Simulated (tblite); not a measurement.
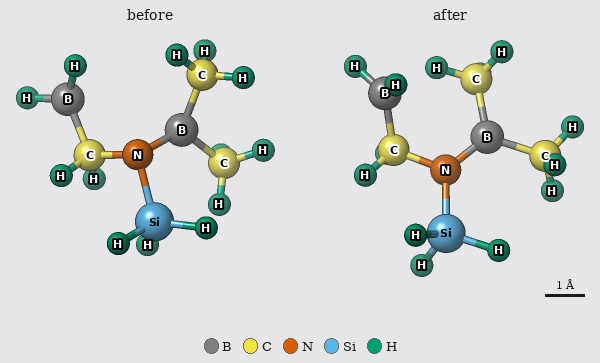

The structure of C₃H₁₃B₂NSi before (left) and after (right) a relaxation, at one scale.

Style: ball-and-stick. Shown face on.

Level of theory: GFN2-xTB geometry optimisation, gas phase in tblite. 

> What changed between the two?

The energy falls by 45.7 kcal/mol in 223 geometry steps. An H atom moves most after the best rigid fit: 2.92 Å. Largest moves by element: H 2.92 Å, C 1.17 Å, B 0.83 Å, N 0.77 Å, Si 0.43 Å. Near-neighbour distances that change, for instance: B–H 3.786 → 1.650 Å, B–N 1.512 → 1.399 Å, N–Si 1.805 → 1.744 Å, C–H 1.135 → 1.090 Å. Bond angles that change, for instance: Si–N–B 105.7° → 129.0°, C–N–Si 104.0° → 113.4°, C–B–C 112.2° → 118.9°. Among other motions, groups turn about B–C by about 135°, B–C by about 70°, B–C by about 20°. Cost: 1.5 s on 1 thread of Arm Neoverse V2, with other jobs on the host.
